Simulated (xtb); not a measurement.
**GFN1-xTB (ALPB ethanol) run of C2H2F2N (SMILES C=N[C](F)F)**

What is the bond dissociation energy of C2H2F2N at GFN1-xTB (ALPB ethanol)? 

Program for the calculation: xtb 6.7.1.

## (1) Starting point

C2H2F2N: 7 atoms, total charge 0, spin state doublet. SMILES: `C=N[C](F)F`. The shape is that of a GFN2-xTB optimisation. This is one conformer, not always the lowest. The run starts from this shape.

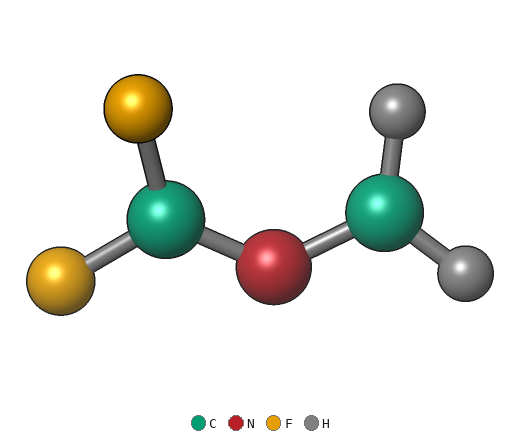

Viewed from a chosen angle; carbon teal, nitrogen red, fluorine amber, hydrogen grey.

## (2) An optimisation with harmonic vibrations at GFN1-xTB (ALPB ethanol)

coord reads:

```
$coord
      0.373844519235      1.404009818813      1.795126434827  c
     -0.998928126738     -0.255377588482      0.577708173559  n
     -0.524323410539     -1.343406301996     -1.498231563387  c
     -1.945813196005     -3.183186965148     -2.382377725316  f
      1.286260983988     -0.782800149865     -3.183054684320  f
     -0.516481047121      2.352879100510      3.352279658780  h
      2.325421379919      1.807900983429      1.338549705856  h
$end
```

Launch:

```console
$ xtb coord --ohess --gfn 1 --alpb ethanol --chrg 0 --uhf 1 | tee out.txt
```

Log:

```text
* xtb version 6.7.1
[...]
      * Solvation model:               ALPB
        Solvent                        ethanol
[...]
        Solvent mass                       4.6070E+01 g/mol
[...]
          :  # basis functions                  24          :
[...]
          :  # electrons                        29          :
[...]
          :  Hamiltonian                  GFN1-xTB          :
[...]
          :  net charge                          0          :
          :  unpaired electrons                  1          :
[...]
         ::                     SUMMARY                     ::
         :::::::::::::::::::::::::::::::::::::::::::::::::::::
         :: total energy             -18.699248551204 Eh    ::
         :: total w/o Gsasa/hb       -18.693917097078 Eh    ::
         :: gradient norm              0.000449329390 Eh/a0 ::
         :: HOMO-LUMO gap              3.428395619599 eV    ::
         ::.................................................::
         :: SCC energy               -18.819682573691 Eh    ::
         :: -> electrostatic           0.050275449313 Eh    ::
         :: -> Gsolv                  -0.009090307002 Eh    ::
         ::    -> Gelec               -0.003758852875 Eh    ::
         ::    -> Gsasa               -0.004697080877 Eh    ::
         ::    -> Ghb                 -0.004603915993 Eh    ::
         ::    -> Gshift               0.003969542743 Eh    ::
         :: repulsion energy           0.121987365123 Eh    ::
         :: dispersion energy         -0.001553342636 Eh    ::
         :: halogen bond corr.         0.000000000000 Eh    ::
[...]
          | TOTAL ENERGY              -18.699248551378 Eh   |
          | TOTAL ENTHALPY            -18.655481372388 Eh   |
          | TOTAL FREE ENERGY         -18.690105490471 Eh   |
          | GRADIENT NORM               0.000449329980 Eh/α |
[...]
```

Standard error:

```text
normal termination of xtb
```

It also wrote vibspectrum:

```text
$vibrational spectrum
#  mode     symmetry     wave number   IR intensity    selection rules
#                         cm**(-1)      (km*mol⁻¹)        IR
     1                      -0.00         0.00000          -
     2                      -0.00         0.00000          -
     3                      -0.00         0.00000          -
     4                      -0.00         0.00000          -
     5                       0.00         0.00000          -
     6                       0.00         0.00000          -
     7        a            166.91        10.01914         YES
     8        a            219.48         9.33910         YES
     9        a            272.25        14.24338         YES
    10        a            456.38        13.89478         YES
    11        a            481.88        20.36754         YES
    12        a            553.83         7.20684         YES
    13        a            670.66        29.08394         YES
    14        a            840.07       105.08599         YES
    15        a           1094.23        75.29143         YES
    16        a           1181.65       426.86187         YES
    17        a           1272.63        72.18319         YES
    18        a           1397.19         4.41105         YES
    19        a           1552.41       304.29327         YES
    20        a           3088.64         7.13594         YES
    21        a           3188.38         2.80235         YES
$end
```

Run time: 0.24 s. Hardware: 1 thread of AMD EPYC 7R43 (Zen 3), shared host.

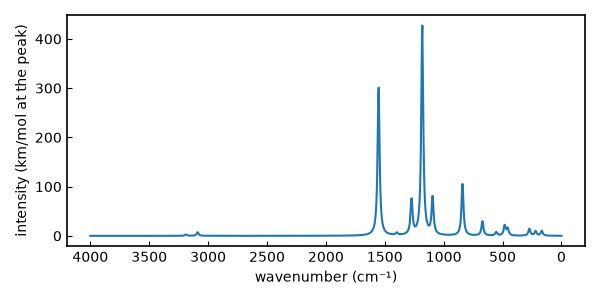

Harmonic infrared spectrum, unscaled, lines broadened by 10 cm⁻¹.

## (3) C2H2FN: an optimisation with harmonic vibrations at GFN1-xTB (ALPB ethanol)

.CHRG reads:

```
0
```

.UHF reads:

```
0
```

coord, as its differences from that of step 2:

```diff
@@ -4,3 +4,2 @@
      -0.524323410539     -1.343406301996     -1.498231563387  c
-     -1.945813196005     -3.183186965148     -2.382377725316  f
       1.286260983988     -0.782800149865     -3.183054684320  f
```

Launch:

```console
$ xtb coord --gfn 1 --alpb ethanol --ohess --parallel 1 | tee coord.out
```

Log:

```text
* xtb version 6.7.1
[...]
      * Solvation model:               ALPB
        Solvent                        ethanol
[...]
        Solvent mass                       4.6070E+01 g/mol
[...]
          :  # basis functions                  20          :
[...]
          :  # electrons                        22          :
[...]
          :  Hamiltonian                  GFN1-xTB          :
[...]
          :  net charge                          0          :
          :  unpaired electrons                  0          :
[...]
         ::                     SUMMARY                     ::
         :::::::::::::::::::::::::::::::::::::::::::::::::::::
         :: total energy             -13.538371139115 Eh    ::
         :: total w/o Gsasa/hb       -13.532978312976 Eh    ::
         :: gradient norm              0.000525948824 Eh/a0 ::
         :: HOMO-LUMO gap              3.215935609141 eV    ::
         ::.................................................::
         :: SCC energy               -13.674926775953 Eh    ::
         :: -> electrostatic           0.023774179037 Eh    ::
         :: -> Gsolv                  -0.010879197151 Eh    ::
         ::    -> Gelec               -0.005486371012 Eh    ::
         ::    -> Gsasa               -0.005903936265 Eh    ::
         ::    -> Ghb                 -0.003458432618 Eh    ::
         ::    -> Gshift               0.003969542743 Eh    ::
         :: repulsion energy           0.137753091966 Eh    ::
         :: dispersion energy         -0.001197455127 Eh    ::
         :: halogen bond corr.         0.000000000000 Eh    ::
[...]
          | TOTAL ENERGY              -13.538371138427 Eh   |
          | TOTAL ENTHALPY            -13.498230367192 Eh   |
          | TOTAL FREE ENERGY         -13.529543965602 Eh   |
          | GRADIENT NORM               0.000525952229 Eh/α |
[...]
```

Standard error:

```text
normal termination of xtb
```

Wall time 0.2 s (1 thread of AMD EPYC 7R43 (Zen 3), shared host).

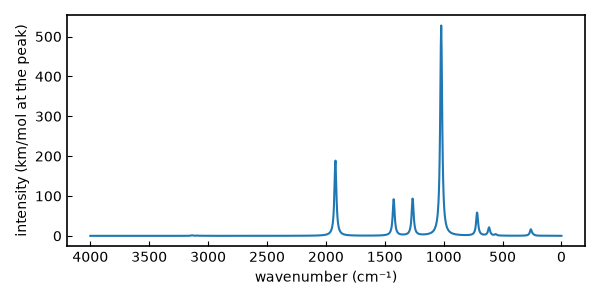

Harmonic infrared spectrum, unscaled, lines broadened by 10 cm⁻¹.

## (4) The F atom: the energy at GFN1-xTB (ALPB ethanol)

mol.coord reads:

```
$coord
     -1.945813196005     -3.183186965148     -2.382377725316  f
$end
```

Run the same way, it converges to -4.99292 Eh (log not shown).

## (5) What came out

Level: GFN1-xTB (ALPB ethanol).

| quantity | value |
| --- | --- |
| run 1, GFN1-xTB: total energy at the end | -18.69925 Eh |
| run 1, GFN1-xTB: dipole moment | 2.20 D |
| run 1, GFN1-xTB: HOMO energy (partly filled) | -10.37 eV |
| run 1, GFN1-xTB: LUMO energy | -6.94 eV |
| run 1, GFN1-xTB: dispersion energy | -4.08 kJ/mol |
| run 1, GFN1-xTB: solvent term in the energy | -23.9 kJ/mol |
| run 1, GFN1-xTB: lowest harmonic wavenumber | 167 cm⁻¹ |
| run 1, GFN1-xTB: highest harmonic wavenumber | 3188 cm⁻¹ |
| run 1, GFN1-xTB: zero-point energy | 98.3 kJ/mol |
| C2H2FN: total energy at the end | -13.53837 Eh |
| C2H2FN: dipole moment | 3.34 D |
| C2H2FN: HOMO energy | -11.04 eV |
| C2H2FN: LUMO energy | -7.83 eV |
| C2H2FN: HOMO–LUMO gap | 3.22 eV |
| C2H2FN: dispersion energy | -3.14 kJ/mol |
| C2H2FN: solvent term in the energy | -28.6 kJ/mol |
| C2H2FN: lowest harmonic wavenumber | 240 cm⁻¹ |
| C2H2FN: highest harmonic wavenumber | 3135 cm⁻¹ |
| C2H2FN: zero-point energy | 91.5 kJ/mol |
| F atom: total energy | -4.99292 Eh |
| F atom: dipole moment | 0.00 D |
| F atom: HOMO energy (partly filled) | -17.27 eV |
| F atom: solvent term in the energy | 10.6 kJ/mol |
| dissociation energy into C2H2FN and F (relaxed fragments, no zero-point term) | 4.570 eV |

What this shows: The method runs without spin polarisation, so open shells lack the exchange term that lowers high spin: such energies come out too high. The dissociation energy into C2H2FN and F (relaxed fragments, no zero-point term) is 4.57 eV (441 kJ/mol). All 15 modes (run 1, GFN1-xTB) are real, so the shape is a minimum at this level. Mulliken charges (run 1, GFN1-xTB) run from -0.34 on N2 to +0.59 on C3. All 12 modes (C2H2FN) are real, so the shape is a minimum at this level.
